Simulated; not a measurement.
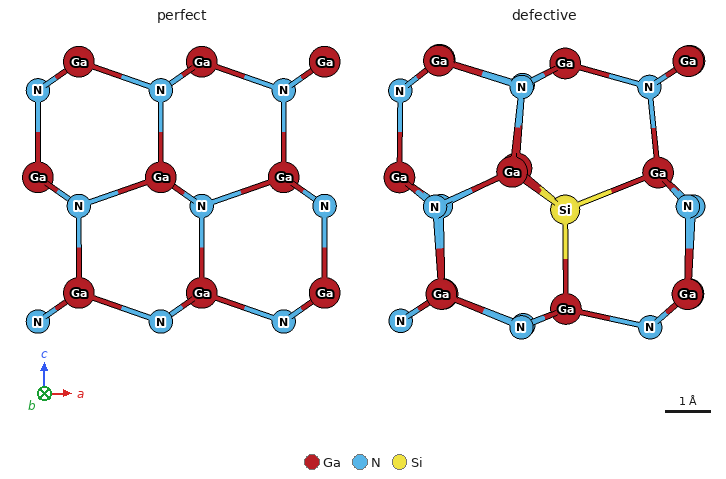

Left: perfect GaN. Right: the same region with one point defect, after relaxing the atoms in a supercell of 96 sites. The picture is a ball-and-stick view of the atoms within 4.6 Å of one point, in a slice 4.2 Å thick across the line of sight, seen along the b axis.

The calculation used DFT, PBEsol, PAW, plane waves. (plane-wave cutoff 420 eV; k-point mesh 1 × 1 × 1; mesh shifted by (0.25, 0.25, 0.25); no spin polarisation) Fermi-Dirac smearing of 0.01 eV. A uniform background neutralises the charged cell. The axes drawn are those of the host's conventional cell.

Which defect is it?

A nitrogen atom is replaced by silicon.

The charge state of the cell is +1.

What does the relaxation do around it?

In the host the N atom has 4 Ga at 1.95 Å; the Si atom ends with 4 Ga at 2.23 to 2.34 Å. Of the host's atoms, a gallium atom moves furthest from its site, by 0.36 Å. The Si atom itself moves 0.09 Å from where it was put.

Limits of the set-up: the cell is charged, on a uniform background, and energies carry no finite-size correction.

Timing: the PBEsol relaxation behind this (96 atoms in its input) took 16 s (wall time) on one NVIDIA GB300 GPU, with 8 threads of Arm Neoverse V2. The command was `dft run in.yaml --threads 8 --pin off --max-ram 118750MiB --runs-dir r --events-out ev --progress --plain --backend cuda --devices 0,`. The machine was shared, and the program was a development build.
